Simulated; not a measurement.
# Band structure of 1T-VSeTe monolayer by spin

1T-VSeTe monolayer, with a = 3.429 Å in the plane. Computed with PBE (a plane-wave cutoff of 420 eV and 18 × 18 × 1 k-points). The cell of 3 atoms carries a moment of 0.85 μB. Zero is the Fermi level, the same for both spins.

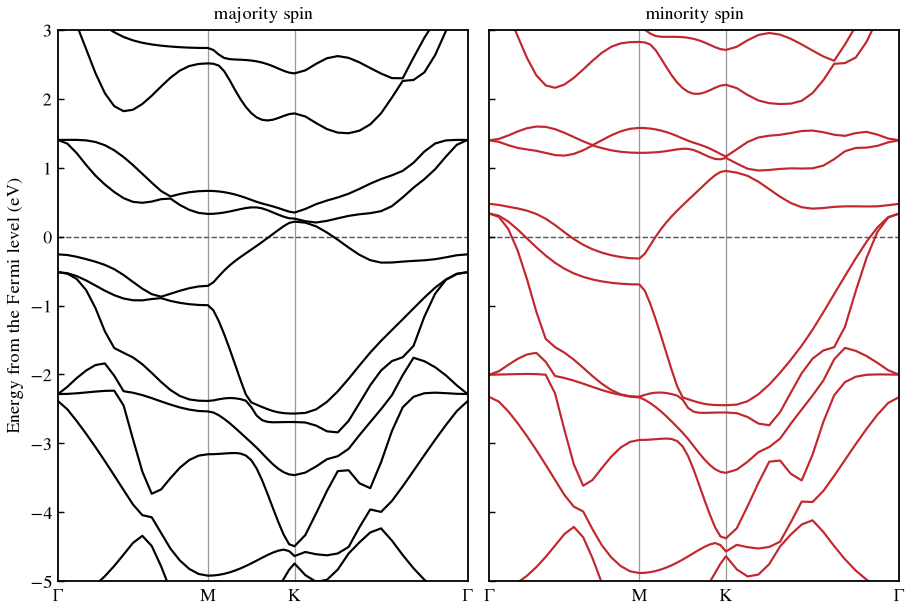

One majority band crosses the Fermi level. Three minority bands cross the Fermi level. The bands are those of this one magnetic state; whether another order of the moments lies lower isn't tested here. Spin–orbit coupling is left out.

The run (SCF, bands and DOS, PBE-D3(BJ), spin-polarised, VTeSe, 3 atoms, k-mesh 18×18×1, cutoff 420 eV) took 37 s on 2 threads of Arm Neoverse V2, shared host.
